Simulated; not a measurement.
# A field across three layers of puckered GeS

Three layers of puckered GeS in a weak electric field along the normal (PBE-D3(BJ) in the unnamed code), with the atoms held in place. The curve is the change of the local field over that of the applied one, averaged over planes and then over 2.8 Å along z; ticks mark the 6 atomic layers.

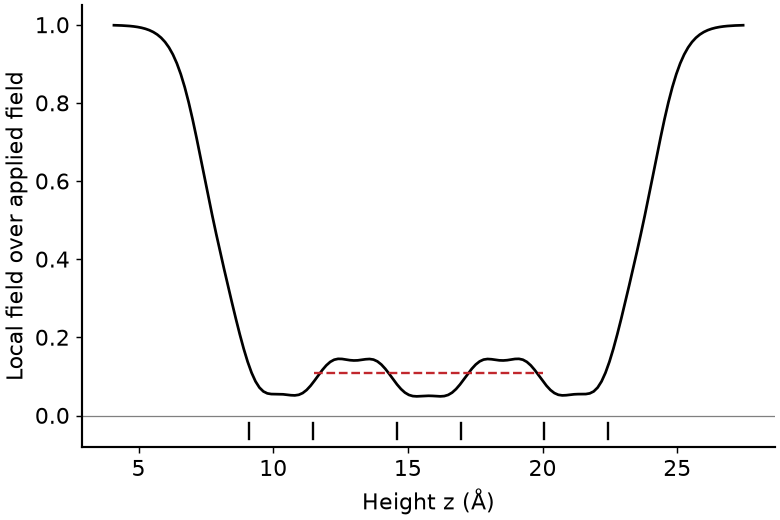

At the edges of the plot the field comes close to the applied one. In the middle it averages 0.11 of the applied field (dashed), whose inverse, about 9.1, is a rough figure for the permittivity of the interior across the layers, from the electrons alone since the atoms are held. It isn't uniform: in the inner half of that range it swings between 0.05 and 0.14, weakest within the layers, where the electrons are, and strongest in the gaps between them. The sheet is a model: the run doesn't tell whether it can be made.

Values given without a source come from calculations.

Wall times in the study that this comes from, which may hold more runs than are used here (unnamed code, PBE-D3(BJ), GeS, 12 atoms, k-mesh 10×12×1, cutoff 420 eV), all on 4 threads of Intel Xeon at 2.50GHz (Skylake/Cascade Lake), shared host:

| run | runs | wall time |
| --- | --- | --- |
| SCF, bands and DOS | 1 | 2.3 min |
| SCF and bands | 10 | 2.4 to 2.7 min each |
